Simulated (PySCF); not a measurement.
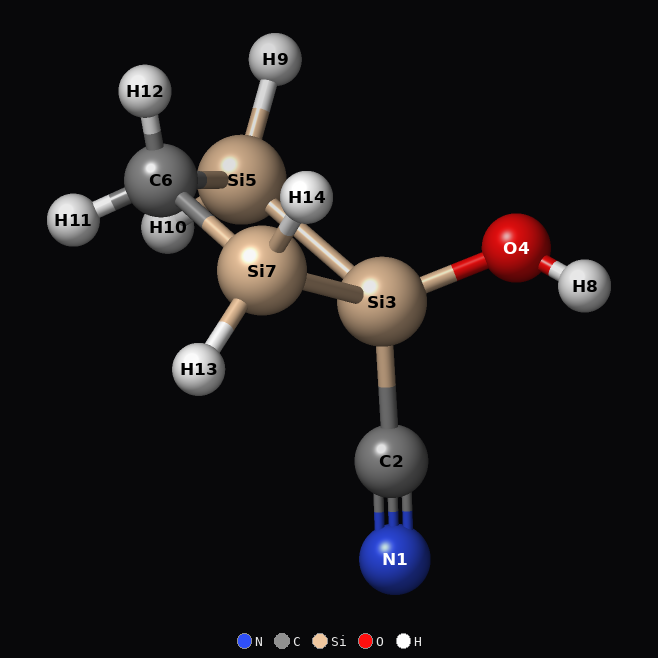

The geometry was computed by an optimisation with GFN2-xTB. No frequency run is at hand to confirm it as a minimum. Method: B3LYP/pcJ-1 indirect spin-spin coupling, non-relativistic, gas phase (PySCF 2.14.0). Isotopes: 13C, 1H, 15N, 17O, 29Si.

Give the spin–spin coupling constants of these pairs, with the number of bonds between them: Si3/O4, Si3/H8, O4/Si5, Si5/Si7, Si7/H11, N1/Si5, Si3/H12, Si5/H14, Si5/H13, Si7/H10.

```csv
pair,bonds apart,J (Hz)
"Si3, O4",1,−48.8
"Si3, H8",2,3.6
"O4, Si5",2,12.3
"Si5, Si7",2,21.8
"Si7, H11",2,6.1
"N1, Si5",3,0.5
"Si3, H12",3,−15.0
"Si5, H14",3,−6.6
"Si5, H13",3,−11.8
"Si7, H10",3,−12.3
```

The geometry is semi-empirical. Around Si such bond lengths and angles can be off by a tenth of an ångström or more and by several degrees, and values that hang on the shape move with them.

The B3LYP/pcJ-1 indirect spin-spin coupling run behind this (14 atoms in its input) needed 3 min (wall time) on one thread of Arm Neoverse N1, with a peak memory of 1.1 GiB. The host was shared, so the time is rough.
